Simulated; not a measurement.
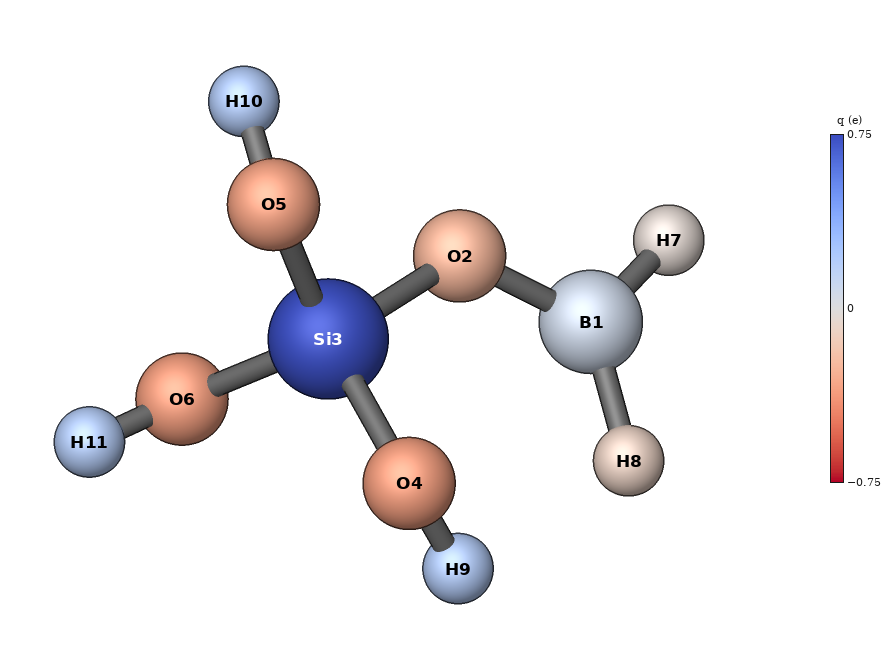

Atoms are coloured by their Mulliken charges. Computed geometry: PBE-D4/def2-SVP optimisation. No frequency run is at hand to confirm it as a minimum. Method: RKS PBE-D4/def2-SVP.

> Which atom carries the highest charge (most positive or least negative)?

Si3 (0.73 e).

> And the lowest?

O4, O6 (−0.34 e).

List the Mulliken charges.

```csv
atom,value (e)
B1,0.07
O2,−0.24
Si3,0.73
O4,−0.34
O5,−0.33
O6,−0.34
H7,−0.04
H8,−0.09
H9,0.19
H10,0.20
H11,0.19
```

Mulliken values depend strongly on the basis set and can even reverse the polarity of a bond.

Time and hardware: a run of the calculation behind this (11 atoms in its input) needed 21 s on 4 threads of Arm Neoverse V1. The host was shared, and the program was a development build.
